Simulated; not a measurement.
# Ba: a trial structure relaxed

Where does Ba go from the start given, graphite type (P6_3/mmc, No. 194)?

Program: an electronic-structure code. Level of theory: DFT r2SCAN, scalar-relativistic, plane waves, PAW. These are calculated values, not measurements.

## 1. Starting point

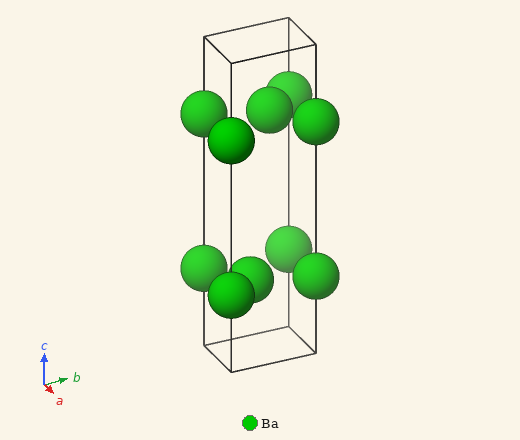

Start, viewed slightly off an axis; barium green. Atoms on the faces are drawn again on the opposite ones.

Coordinates:

```
Ba
1.0
     4.91627    0.00000    0.00000
    -2.45813    4.25761    0.00000
     0.00000    0.00000   13.38983
Ba
4
Direct
  0.00000 0.00000 0.25000
  0.00000 0.00000 0.75000
  0.33333 0.66667 0.75000
  0.66667 0.33333 0.25000
```

## 2. Probe: one point at the start

The input, input.yaml:

```yaml
crystal:
  lattice:
    - [4.9162652567, 0.0, 0.0]
    - [-2.4581326283, 4.257610604, 0.0]
    - [0.0, 0.0, 13.3898281381]
  atoms:
    - { symbol: Ba, position: [0.0, 0.0, 0.25] }
    - { symbol: Ba, position: [0.0, 0.0, 0.75] }
    - { symbol: Ba, position: [0.3333333333, 0.6666666667, 0.75] }
    - { symbol: Ba, position: [0.6666666667, 0.3333333333, 0.25] }
basis:
  ecutwfc: 500
kpoints:
  mp_grid: { grid: [6, 6, 2] }
hamiltonian:
  xc: r2scan
scf:
  occupations: { method: gaussian, width: 0.1 }
  lower_state_search: "off"
output:
  forces: true
  stress: true
  eigenvalues: true
```

The log of the run, cut to the lines that bear on the results:

```text
[...]
SCF converged after 8 iterations
Free energy (F): -23849.518205 eV
[...]
E sigma→0 (E₀):  -23849.501891 eV
Entropy (-TS):   -0.032627 eV (-8.157 meV/atom)
Fermi energy:    4.657053 eV
[...]
--- Forces (eV/Å), atoms counted from 1 ---
  atom   1  Ba    -0.00000000     0.00000000     0.00000000
  atom   2  Ba     0.00000000    -0.00000000     0.00000000
  atom   3  Ba     0.00000000     0.00000000     0.00000000
  atom   4  Ba    -0.00000000    -0.00000000     0.00000000
[...]
--- Stress (GPa, compression-positive) ---
        9.747673      -0.000000       0.000000
       -0.000000       9.747673       0.000000
        0.000000       0.000000      -1.039503
  P = ⅓ Tr σ = 6.1519 GPa (61.519 kbar)
--- Band table (eV; the first three rows and the last of 14) ---
  k-point 0: bands = ["-26.4558", "-26.4558", "-24.3114", "-24.3114", "-12.5155", "-12.5155", "-12.5154", "-12.5154", "-11.0164", "-11.0137", "-9.2712", "-9.2708", "-8.6501", "-8.6501", "-8.6501", "-8.6501", "3.0387", "3.6855", "4.6067", "4.8418", "5.1151", "5.1151", "5.1382", "5.1382"]
[...]
```

It took 21 s on 1 thread of an Arm CPU, shared host; peak memory 1 GiB.

The probe gives pressure 6.2 GPa, largest force 0.00 eV/Å, gap on this mesh none (metal). With stress or forces this large, a rough relaxation on a coarse mesh goes ahead of the careful one.

(Continued in part 2 of 3.)
